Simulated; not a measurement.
**YW2: one candidate structure**

Where does YW2 go from the start given, AlB2 type (P6/mmm, No. 191)?

Program: an electronic-structure code. Level of theory: DFT r2SCAN, scalar-relativistic, plane waves, PAW. These are calculated values, not measurements.

### Step 1. The starting structure

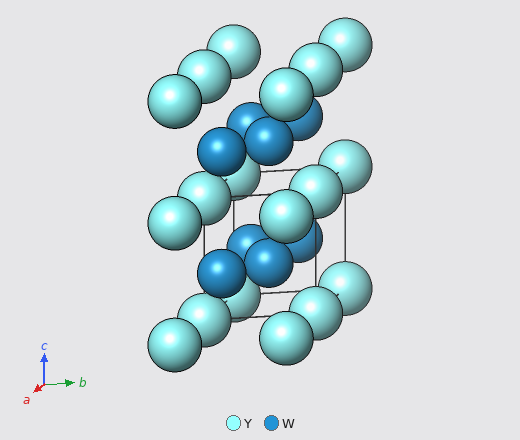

Start, viewed slightly off an axis; yttrium teal, tungsten blue. 2×1×2 cells are drawn. Atoms on the faces are drawn again on the opposite ones.

As a file:

```xyz
3
Lattice="3.8909 0.0000 0.0000 -1.9454 3.3696 0.0000 0.0000 0.0000 4.2011" Properties=species:S:1:pos:R:3 pbc="T T T"
Y     0.0000    0.0000    0.0000
W     0.0000    2.2464    2.1006
W     1.9454    1.1232    2.1006
```

### Step 2. A first look at the start

input.yaml

```yaml
crystal:
  lattice:
    - [3.8908932188, 0.0, 0.0]
    - [-1.9454466094, 3.3696123709, 0.0]
    - [0.0, 0.0, 4.2011305519]
  atoms:
    - { symbol: "Y", position: [0.0, 0.0, 0.0] }
    - { symbol: W, position: [0.3333333333, 0.6666666667, 0.5] }
    - { symbol: W, position: [0.6666666667, 0.3333333333, 0.5] }
basis:
  ecutwfc: 500
kpoints:
  mp_grid: { grid: [6, 6, 4] }
hamiltonian:
  xc: r2scan
scf:
  occupations: { method: gaussian, width: 0.1 }
  lower_state_search: "off"
output:
  forces: true
  stress: true
  eigenvalues: true
```

Launch:

```bash
> dft run input.yaml --threads 1 --pin off --max-ram 2560MiB --backend cpu --events-out ev --progress --plain --runs-dir out
```

Standard output, cut to the lines that bear on the results:

```text
[...]
SCF converged after 7 iterations
Free energy (F): -24650.323340 eV
[...]
E sigma→0 (E₀):  -24650.320647 eV
Entropy (-TS):   -0.005387 eV (-1.796 meV/atom)
Fermi energy:    18.266230 eV
[...]
--- Forces (eV/Å), atoms counted from 1 ---
  atom   1  Y      0.00000000     0.00000000     0.00000000
  atom   2  W     -0.00000000    -0.00000000     0.00000000
  atom   3  W      0.00000000     0.00000000    -0.00000000
[...]
--- Stress (GPa, compression-positive) ---
       50.973915      -0.000000       0.000000
        0.000000      50.973915       0.000000
        0.000000       0.000000      28.918286
  P = ⅓ Tr σ = 43.6220 GPa (436.220 kbar)
--- Band table (eV; the first three rows and the last of 21) ---
  k-point 0: bands = ["-57.1414", "-56.2348", "-24.7007", "-22.3413", "-22.3413", "-20.7237", "-19.7247", "-19.3310", "-19.3310", "-4.2521", "-4.0032", "-4.0032", "10.6161", "13.6069", "15.8779", "15.8779", "17.0358", "17.0358", "18.6330", "18.6330", "18.8879", "18.8879", "20.1682", "20.9019"]
[...]
```

It took 2.3 s on 1 thread of Intel Xeon 6975P-C (Granite Rapids), shared host; peak memory 0.48 GiB.

Read-out: pressure 43.6 GPa, largest force 0.00 eV/Å, gap on this mesh none (metal). Stress or forces are large, so a loose relaxation on a coarse mesh comes first.

### Step 3. Rough relaxation on the coarse mesh

input.yaml: that of step 2 with these lines changed.

```diff
@@ -22 +22,6 @@
   eigenvalues: true
+relax:
+  adjacent_minimum: "off"
+  f_tol: 0.04
+  max_steps: 70
+  cell: { stress_tol: 0.4 }
```

Launch:

```bash
> dft run input.yaml --threads 1 --pin off --max-ram 2560MiB --backend cpu --events-out ev --progress --plain --runs-dir out
```

Standard output:

```text
Warning: RAYON_NUM_THREADS=1 ignored (pool sized by the plan → 1); use --threads N
Engine: dft, x86_64-unknown-linux-gnu
Pseudopotentials: kind: paw
Pseudopotential: Y, paw, valence charge 11, recommended cutoff 500 eV (meta_gga), Y.paw
Pseudopotential: W, paw, valence charge 14, recommended cutoff 500 eV (meta_gga), W.paw
Functional definition: r2SCAN
  parameter k0 = 0.174
  parameter k1 = 0.065
  parameter a1 = 4.9479
  exchange = r2scan_x(k0 = k0, k1 = k1, a1 = a1)
  correlation = r2scan_c
Crystal: 3 atoms, lattice volume = 55.080 Å³
Basis set: ecut = 500 eV, 1413 PW (Γ), exchange–correlation on 120×120×128 points (64 copies of the dense FFT grid, shifted against one another)
Bands: 24, of which v1, the nominal top of the filled ones, is band 20 counted from 1 (19 counted from 0)
Symmetry: 24 space group operations
Space group: P6/mmm (ITA 191), of the structure as read, at distance tolerance 3.8e-5 Å
k-points: 21 of 144
Non-local potential: Y, projectors of the file, l = 0: 3, l = 1: 2, l = 2: 2, l = 3: 1
Non-local potential: W, projectors of the file, l = 0: 3, l = 1: 2, l = 2: 2, l = 3: 1
PAW form: soft (Blöchl's): semilocal exchange-correlation on the pseudo side does not see the compensation charge
PAW frozen core: Y, regenerated for the run's functional (the file was generated under x = pbe(κ = 0.804, μ = 0.2195149727645171), c = pbe(β = 0.06672455060314922))
PAW frozen core: W, regenerated for the run's functional (the file was generated under x = pbe(κ = 0.804, μ = 0.2195149727645171), c = pbe(β = 0.06672455060314922))
PAW one-centre angular grid: Y, 590 points (default); XC on 160 Gauss nodes
PAW one-centre angular grid: W, 590 points (default); XC on 160 Gauss nodes
Initial density: superposition of atomic densities (neutral atoms: chi_scale 0, normalization atom), corrected by the library's trained network
Initial wavefunctions: pseudopotential atomic-orbital guess
Functional: x = r2scan, c = r2scan; τ floored in thin density (d = 2e-4 eV/Å³)
SCF iter   1: F=-24650.295220 eV  HF=-24650.212322 eV  |F-HF|=8.29e-2  |Δ(HF+E_count)|=         —  Δρ=1.35e-2  dr2=1.03e-1  dr2_τ=1.38e-1  ethr=1.77e-3  ⟨swp⟩=5.1  Hψ=2286  notcnv=0
preconditioner: auto → Resta (q_TF=auto, 2.576 Å⁻¹)  ε∞=5.5  [insulator: Δε(μ)=0.258 eV  Ē_g=10.798 eV  σ=0.100 eV  W_gap=0.61  n_scr=20 (ndim 8)  ℏωp=22.9 eV  f_vac=0.000  D(μ)=1.06/eV (n_scr^D=2)  ε∞_Penn≈5.5]
SCF iter   2: F=-24650.314752 eV  HF=-24650.326066 eV  |F-HF|=1.13e-2  |Δ(HF+E_count)|=   1.14e-1  Δρ=7.39e-3  dr2=3.58e-2  dr2_τ=5.39e-4  ethr=2.64e-4  ⟨swp⟩=2.9  Hψ=1050  notcnv=0  defer=9
SCF iter   3: F=-24650.323036 eV  HF=-24650.322705 eV  |F-HF|=3.31e-4  |Δ(HF+E_count)|=   3.36e-3  Δρ=1.07e-3  dr2=7.83e-4  dr2_τ=5.06e-5  ethr=9.17e-5  ⟨swp⟩=2.1  Hψ=802  notcnv=0  defer=9
SCF iter   4: F=-24650.323292 eV  HF=-24650.323280 eV  |F-HF|=1.18e-5  |Δ(HF+E_count)|=   5.75e-4  Δρ=3.33e-4  dr2=9.62e-5  dr2_τ=1.24e-5  ethr=2.01e-6  ⟨swp⟩=2.3  Hψ=870  notcnv=0  defer=9
SCF iter   5: F=-24650.323334 eV  HF=-24650.323327 eV  |F-HF|=7.17e-6  |Δ(HF+E_count)|=   4.69e-5  Δρ=1.36e-4  dr2=1.01e-5  dr2_τ=2.68e-6  ethr=2.47e-7  ⟨swp⟩=2.0  Hψ=652  notcnv=0  defer=9
SCF iter   6: F=-24650.323340 eV  HF=-24650.323339 eV  |F-HF|=8.52e-7  |Δ(HF+E_count)|=   1.22e-5  Δρ=2.97e-5  dr2=3.88e-7  dr2_τ=2.30e-8  ethr=2.60e-8  ⟨swp⟩=2.0  Hψ=705  notcnv=0  defer=9
SCF iter   7: F=-24650.323340 eV  HF=-24650.323340 eV  |F-HF|=3.00e-9  |Δ(HF+E_count)|=   1.10e-6  Δρ=6.40e-6  dr2=3.00e-8  dr2_τ=1.89e-9  ethr=2.56e-10  ⟨swp⟩=8.4  Hψ=2314  notcnv=0
SCF 1 converged in 7 iterations: F = -24650.323340 eV  dr2 = 3.00e-8
relax step   1: F+E_penalty+E_count = -24650.32334027 eV  Δ(F+E_penalty+E_count) = +0.000e0 eV  max|allowed force component| = 1.076e-16 eV/Å  Δτ_max = 0.0000 Å  P = +43.622 GPa  Ω = 55.080 Å³  (7 SCF iters, dr2 threshold 1.00e-7 eV, accepted)
Crystal: 3 atoms, lattice volume = 62.901 Å³
Basis set: ecut = 500 eV, 1593 PW (Γ), exchange–correlation on 120×120×128 points (64 copies of the dense FFT grid, shifted against one another)
Initial density: handed on by an earlier stage of this run
Initial wavefunctions: those handed on with the density
iter 1 solved again at ethr=4.72e-5 eV; its pass at ethr=3.10e-3 eV (dr2=1.84e-2 eV) is discarded
SCF iter   1: F=-24651.618830 eV  HF=-24650.549556 eV  |F-HF|=1.07e0  |Δ(HF+E_count)|=         —  Δρ=6.04e-3  dr2=1.84e-2  dr2_τ=9.00e-1  ethr=4.72e-5  ⟨swp⟩=1.9  Hψ=3079  notcnv=0
preconditioner: auto → Resta (q_TF=auto, 2.519 Å⁻¹)  ε∞=17.2  [insulator: Δε(μ)=0.112 eV  Ē_g=4.499 eV  σ=0.100 eV  W_gap=0.50  n_scr=20 (ndim 8)  ℏωp=18.1 eV  f_vac=0.000  D(μ)=2.19/eV (n_scr^D=20)  ε∞_Penn≈17.2]
SCF iter   2: F=-24651.638187 eV  HF=-24651.642070 eV  |F-HF|=3.88e-3  |Δ(HF+E_count)|=    1.09e0  Δρ=3.97e-3  dr2=1.42e-2  dr2_τ=7.52e-4  ethr=4.72e-5  ⟨swp⟩=2.8  Hψ=1139  notcnv=0
preconditioner: auto → Kerker (q_TF=auto, 2.519 Å⁻¹)  [metal: Δε(μ)=0.100 eV  Ē_g=4.600 eV  σ=0.100 eV  W_gap=0.45  n_scr=20 (ndim 8)  ℏωp=18.1 eV  f_vac=0.000  D(μ)=2.04/eV (n_scr^D=20)]
SCF iter   3: F=-24651.640684 eV  HF=-24651.641044 eV  |F-HF|=3.60e-4  |Δ(HF+E_count)|=   1.03e-3  Δρ=1.92e-3  dr2=3.84e-3  dr2_τ=1.07e-4  ethr=3.64e-5  ⟨swp⟩=1.6  Hψ=770  notcnv=0
SCF iter   4: F=-24651.641439 eV  HF=-24651.641365 eV  |F-HF|=7.40e-5  |Δ(HF+E_count)|=   3.21e-4  Δρ=5.54e-4  dr2=3.50e-4  dr2_τ=2.87e-5  ethr=9.86e-6  ⟨swp⟩=2.0  Hψ=797  notcnv=0
SCF iter   5: F=-24651.641513 eV  HF=-24651.641505 eV  |F-HF|=8.54e-6  |Δ(HF+E_count)|=   1.39e-4  Δρ=2.15e-4  dr2=2.90e-5  dr2_τ=4.10e-6  ethr=8.97e-7  ⟨swp⟩=2.0  Hψ=801  notcnv=0
SCF iter   6: F=-24651.641531 eV  HF=-24651.641530 eV  |F-HF|=1.17e-6  |Δ(HF+E_count)|=   2.54e-5  Δρ=7.11e-5  dr2=2.84e-6  dr2_τ=2.00e-7  ethr=7.43e-8  ⟨swp⟩=2.0  Hψ=657  notcnv=0
SCF iter   7: F=-24651.641532 eV  HF=-24651.641532 eV  |F-HF|=2.65e-8  |Δ(HF+E_count)|=   2.34e-6  Δρ=2.30e-5  dr2=2.83e-7  dr2_τ=3.76e-8  ethr=7.69e-10  ⟨swp⟩=4.9  Hψ=2356  notcnv=0
SCF 2 converged in 7 iterations: F = -24651.641532 eV  dr2 = 2.83e-7
relax step   2: F+E_penalty+E_count = -24651.64153248 eV  Δ(F+E_penalty+E_count) = -1.318e0 eV  max|allowed force component| = 5.181e-16 eV/Å  Δτ_max = 0.0000 Å  P = +12.807 GPa  Ω = 62.901 Å³  energy of the carried Pulay correction = -3.576e-3 eV  (7 SCF iters, dr2 threshold 3.00e-7 eV, accepted)
Crystal: 3 atoms, lattice volume = 67.400 Å³
Basis set: ecut = 500 eV, 1703 PW (Γ), exchange–correlation on 120×120×128 points (64 copies of the dense FFT grid, shifted against one another)
iter 1 solved again at ethr=1.99e-5 eV; its pass at ethr=3.10e-3 eV (dr2=7.75e-3 eV) is discarded
SCF iter   1: F=-24651.832609 eV  HF=-24651.549037 eV  |F-HF|=2.84e-1  |Δ(HF+E_count)|=         —  Δρ=3.00e-3  dr2=8.16e-3  dr2_τ=2.14e-1  ethr=1.99e-5  ⟨swp⟩=1.7  Hψ=3204  notcnv=0
preconditioner: auto → Kerker (q_TF=auto, 2.491 Å⁻¹)  [metal: Δε(μ)=0.082 eV  Ē_g=4.325 eV  σ=0.100 eV  W_gap=0.41  n_scr=20 (ndim 8)  ℏωp=17.5 eV  f_vac=0.000  D(μ)=2.23/eV (n_scr^D=20)]
SCF iter   2: F=-24651.844188 eV  HF=-24651.845149 eV  |F-HF|=9.61e-4  |Δ(HF+E_count)|=   2.96e-1  Δρ=1.51e-3  dr2=2.34e-3  dr2_τ=3.85e-4  ethr=1.99e-5  ⟨swp⟩=2.0  Hψ=1092  notcnv=0
preconditioner: auto → Resta (q_TF=auto, 2.491 Å⁻¹)  ε∞=17.2  [insulator: Δε(μ)=0.151 eV  Ē_g=4.358 eV  σ=0.100 eV  W_gap=0.55  n_scr=20 (ndim 8)  ℏωp=17.5 eV  f_vac=0.000  D(μ)=2.03/eV (n_scr^D=20)  ε∞_Penn≈17.2]
SCF iter   3: F=-24651.844926 eV  HF=-24651.845056 eV  |F-HF|=1.31e-4  |Δ(HF+E_count)|=   9.28e-5  Δρ=8.42e-4  dr2=6.57e-4  dr2_τ=3.90e-5  ethr=6.01e-6  ⟨swp⟩=2.2  Hψ=713  notcnv=0
SCF iter   4: F=-24651.845124 eV  HF=-24651.845116 eV  |F-HF|=7.86e-6  |Δ(HF+E_count)|=   5.99e-5  Δρ=2.42e-4  dr2=5.68e-5  dr2_τ=1.35e-6  ethr=1.68e-6  ⟨swp⟩=2.0  Hψ=801  notcnv=0
SCF iter   5: F=-24651.845134 eV  HF=-24651.845133 eV  |F-HF|=1.31e-6  |Δ(HF+E_count)|=   1.68e-5  Δρ=5.35e-5  dr2=2.77e-6  dr2_τ=7.44e-8  ethr=1.46e-7  ⟨swp⟩=2.0  Hψ=786  notcnv=0
SCF iter   6: F=-24651.845135 eV  HF=-24651.845135 eV  |F-HF|=8.24e-8  |Δ(HF+E_count)|=   1.90e-6  Δρ=1.21e-5  dr2=1.09e-7  dr2_τ=5.66e-9  ethr=7.69e-10  ⟨swp⟩=4.4  Hψ=2477  notcnv=0
SCF 3 converged in 6 iterations: F = -24651.845135 eV  dr2 = 1.09e-7
relax step   3: F+E_penalty+E_count = -24651.84513496 eV  Δ(F+E_penalty+E_count) = -2.036e-1 eV  max|allowed force component| = 8.142e-16 eV/Å  Δτ_max = 0.0000 Å  P = +2.900 GPa  Ω = 67.400 Å³  energy of the carried Pulay correction = -5.463e-3 eV  (6 SCF iters, dr2 threshold 3.00e-7 eV, accepted)
[... 11 lines left out ...]
relax step   4: F+E_penalty+E_count = -24651.86408652 eV  Δ(F+E_penalty+E_count) = -1.895e-2 eV  max|allowed force component| = 1.604e-16 eV/Å  Δτ_max = 0.0000 Å  P = +0.193 GPa  Ω = 69.149 Å³  energy of the carried Pulay correction = -6.175e-3 eV  (6 SCF iters, dr2 threshold 3.00e-7 eV, accepted)
[... 10 lines left out ...]
relax step   5: F+E_penalty+E_count = -24651.86534879 eV  Δ(F+E_penalty+E_count) = -1.262e-3 eV  max|allowed force component| = 4.927e-16 eV/Å  Δτ_max = 0.0000 Å  P = +0.441 GPa  Ω = 69.371 Å³  energy of the carried Pulay correction = -6.283e-3 eV  (5 SCF iters, dr2 threshold 3.00e-7 eV, accepted)
[... 10 lines left out ...]
relax step   6: F+E_penalty+E_count = -24651.86572550 eV  Δ(F+E_penalty+E_count) = -3.767e-4 eV  max|allowed force component| = 6.168e-17 eV/Å  Δτ_max = 0.0000 Å  P = +0.009 GPa  Ω = 69.520 Å³  energy of the carried Pulay correction = -6.335e-3 eV  (5 SCF iters, dr2 threshold 3.00e-7 eV, accepted)
Basis set: ecut = 500 eV, 1823 PW (Γ), exchange–correlation on 128×128×144 points (64 copies of the dense FFT grid, shifted against one another)
Initial wavefunctions: pseudopotential atomic-orbital guess (no wavefunctions were taken with the density)
iter 1 solved again at ethr=1.17e-7 eV; its pass at ethr=3.10e-3 eV (dr2=4.55e-5 eV) is discarded
SCF iter   1: F=-24651.873707 eV  HF=-24651.873441 eV  |F-HF|=2.66e-4  |Δ(HF+E_count)|=         —  Δρ=7.07e-4  dr2=4.11e-5  dr2_τ=4.06e-4  ethr=1.17e-7  ⟨swp⟩=3.0  Hψ=3599  notcnv=0
preconditioner: auto → Resta (q_TF=auto, 2.478 Å⁻¹)  ε∞=17.2  [insulator: Δε(μ)=0.149 eV  Ē_g=4.290 eV  σ=0.100 eV  W_gap=0.70  n_scr=20 (ndim 8)  ℏωp=17.2 eV  f_vac=0.000  D(μ)=1.19/eV (n_scr^D=8)  ε∞_Penn≈17.2]
SCF iter   2: F=-24651.873710 eV  HF=-24651.873638 eV  |F-HF|=7.20e-5  |Δ(HF+E_count)|=   1.97e-4  Δρ=3.77e-4  dr2=1.17e-5  dr2_τ=1.22e-5  ethr=1.05e-7  ⟨swp⟩=2.7  Hψ=931  notcnv=0
SCF iter   3: F=-24651.873711 eV  HF=-24651.873711 eV  |F-HF|=1.25e-7  |Δ(HF+E_count)|=   7.30e-5  Δρ=1.37e-5  dr2=4.81e-8  dr2_τ=2.75e-8  ethr=3.00e-8  ⟨swp⟩=2.0  Hψ=883  notcnv=0
SCF iter   4: F=-24651.873709 eV  HF=-24651.873709 eV  |F-HF|=9.07e-9  |Δ(HF+E_count)|=   2.15e-6  Δρ=3.92e-6  dr2=7.07e-9  dr2_τ=1.56e-9  ethr=4.92e-12  ⟨swp⟩=6.4  Hψ=2184  notcnv=0
SCF iter   5: F=-24651.873709 eV  HF=-24651.873709 eV  |F-HF|=4.55e-10  |Δ(HF+E_count)|=   9.99e-9  Δρ=7.92e-7  dr2=8.51e-10  dr2_τ=5.74e-11  ethr=4.92e-12  ⟨swp⟩=4.7  Hψ=1665  notcnv=0
SCF 7 converged in 5 iterations: F = -24651.873709 eV  dr2 = 8.51e-10
relax step   7: F+E_penalty+E_count = -24651.87370891 eV  Δ(F+E_penalty+E_count) = -7.983e-3 eV  max|allowed force component| = 2.467e-17 eV/Å  Δτ_max = 0.0000 Å  P = +0.035 GPa  Ω = 69.520 Å³  stress off target by 6.83e-2 GPa  SCF on the basis re-selected at this cell (its energy is not comparable with the rows above)  (5 SCF iters)
basis re-selected at this cell: Δ(F+E_penalty+E_count) = -7.983e-3 eV, ΔP = +0.026 GPa vs the last step (what re-selecting the basis moved, of the pressure what is left beyond the Pulay correction that the steps carried, after the strain that the cell walked since its last selection, with what the two solves' SCF thresholds leave and, on support functions, any second-order correction that the steps lacked; it is no measure of the basis error at this ecutwfc). The dense FFT grid was sized anew with the basis: this SCF ran on 32×32×36 points, the steps before it on 30×30×32, so part of this shift can come from that change (see relax.cell in the input reference). This SCF's stress stands 6.83e-2 GPa from its target on what of the cell is left free (relax.cell.stress_tol is 4.00e-1 GPa) and its largest allowed force component is 2.47e-17 eV/Å (relax.f_tol is 4.00e-2 eV/Å): within both
SCF converged after 5 iterations
Free energy (F): -24651.873709 eV
Harris-Foulkes:  -24651.873709 eV  (|F-HF|=4.55e-10)
Internal energy: -24651.867739 eV  (E = F + TS)
E sigma→0 (E₀):  -24651.870724 eV
Entropy (-TS):   -0.005970 eV (-1.990 meV/atom)
Fermi energy:    13.772230 eV
--- Per-component energies (eV) ---
  E_band       = -485.611629
  E_kinetic    = 1203.814012
  E_local      = -2717.391593  (includes V_loc(G=0)·N_el)
  E_nonlocal   = 61.064003
  E_hartree    = 991.748688
  E_xc         = -662.953861
  E_vxc        = -738.646328  (∫ρ·V_xc dr)
  E_paw        = -20029.720811  (= ΣΔE_a)
  E_vpaw       = -317.712677  (= ΣTr[D̂ρ^β])
  E_aug_tail   = -0.000095  (compensation charges beyond the density's cutoff)
  E_vtau       = 39.763744  (kinetic-family band-sum trace: ∫τ·v_τ [+ j·A + Jᵃ·Aᵃ] dr)
  E_ewald      = -3497.098230
  E_core_change = -1.329851  (= ΣΔE_core)
  E_smearing   = -0.005970  (= −TS)
  E_closure    = -0.000000  (closes the sum)
  Σ components = -24651.873709   (vs F -24651.873709, Δ=0.00e0)
--- Forces (eV/Å), atoms counted from 1 ---
  atom   1  Y     -0.00000000     0.00000000     0.00000000
  atom   2  W      0.00000000     0.00000000     0.00000000
  atom   3  W      0.00000000     0.00000000    -0.00000000
  max |Σ_I F_I| component: 3.70e-17 eV/Å
--- Stress (GPa, compression-positive) ---
        0.018392       0.000000      -0.000000
        0.000000       0.018392       0.000000
       -0.000000       0.000000       0.068316
  P = ⅓ Tr σ = 0.0350 GPa (0.350 kbar)
--- Band table (eV; the first three rows and the last of 21) ---
  k-point 0: bands = ["-61.3372", "-60.8832", "-29.9232", "-25.8971", "-25.8971", "-24.9466", "-24.3958", "-24.0370", "-24.0370", "-9.2540", "-9.1751", "-9.1751", "6.8849", "10.4591", "12.3135", "12.3135", "13.0263", "13.0263", "13.9756", "13.9756", "14.8863", "14.8863", "15.7598", "16.1785"]
  k-point 1: bands = ["-61.3372", "-60.8832", "-29.9239", "-25.8970", "-25.8970", "-24.9452", "-24.3965", "-24.0368", "-24.0368", "-9.2769", "-9.1756", "-9.1756", "7.3485", "10.7220", "11.9291", "11.9291", "12.6596", "12.6596", "14.1244", "14.1244", "14.4377", "15.6188", "15.6188", "16.2160"]
  k-point 2: bands = ["-61.3372", "-60.8832", "-29.9247", "-25.8968", "-25.8968", "-24.9440", "-24.3972", "-24.0366", "-24.0366", "-9.2996", "-9.1761", "-9.1761", "7.9447", "11.1142", "11.6431", "11.6431", "12.4066", "12.4066", "12.8697", "14.1980", "14.1980", "16.3902", "16.3902", "16.8292"]
  k-point 20: bands = ["-61.1137", "-61.1137", "-29.9154", "-26.1405", "-24.9806", "-24.9806", "-24.6767", "-24.6767", "-23.7404", "-9.2661", "-9.2461", "-9.2461", "9.4023", "10.4100", "11.2900", "11.2900", "12.5830", "12.5830", "13.2860", "13.2860", "15.9688", "15.9688", "16.0493", "16.0493"]
--- Relaxed structure (6 steps of the walk, 6 accepted, 1 SCFs on fresh bases) ---
  F+E_penalty+E_count = -24651.87370891 eV   max|allowed force component| = 2.467e-17 eV/Å   (the final SCF, on the basis selected at the relaxed cell)
  cell:  # Å, volume = 69.5201 Å³
    - [4.156953511170583, -9.19104235713103e-34, 6.565030255093592e-34]
    - [-2.0784767555852914, 3.600027343024644, 1.0858041285517959e-17]
    - [7.088487817021289e-34, 1.3537476705738105e-17, 4.645464650410417]
  atoms:
    - { symbol: Y, position: [-2.570726532871455e-35, 1.905194359071751e-35, 0.0] }
    - { symbol: W, position: [0.33333333333333337, 0.6666666666666667, 0.5000000000000001] }
    - { symbol: W, position: [0.6666666666666667, 0.33333333333333337, 0.5000000000000001] }
```

It took 18 s on 1 thread of Intel Xeon 6975P-C (Granite Rapids), shared host; peak memory 0.55 GiB.

Step by step:

| step | energy from step 1 (eV/cell) | largest force component (eV/Å) | pressure (GPa) | volume (Å³) |
| --- | --- | --- | --- | --- |
| 1 | 0.0000 | 0.0000 | 43.62 | 55.08 |
| 2 | -1.3182 | 0.0000 | 12.81 | 62.90 |
| 3 | -1.5218 | 0.0000 | 2.90 | 67.40 |
| 4 | -1.5407 | 0.0000 | 0.19 | 69.15 |
| 5 | -1.5420 | 0.0000 | 0.44 | 69.37 |
| 6 | -1.5424 | 0.0000 | 0.01 | 69.52 |
| 7 | -1.5504 | 0.0000 | 0.04 | 69.52 |

Step 1 is the start. Step 7 repeats the geometry before it on a plane-wave basis chosen anew for that cell, so its energy need not be comparable with the rows above.

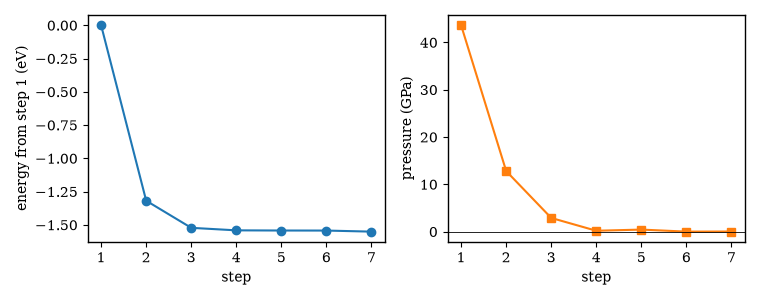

Energy and pressure along the relaxation.

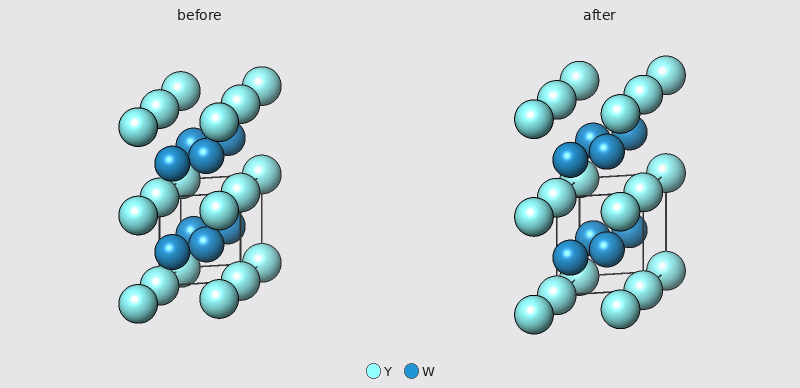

Before and after, at one scale.

|  | before | after | change |
| --- | --- | --- | --- |
| a (Å) | 3.891 | 4.157 | +6.8 % |
| b (Å) | 3.891 | 4.157 | +6.8 % |
| c (Å) | 4.201 | 4.645 | +10.6 % |
| volume (Å³/atom) | 18.36 | 23.17 | +26.2 % |
| shortest distance (Å) | 2.246 | 2.400 | +6.8 % |
| space group (0.01 Å) | P6/mmm | P6/mmm | same |

Forces and stress were held to the start's 24 operations: a distortion of lower symmetry was not tested.

(Continued in part 2 of 2.)
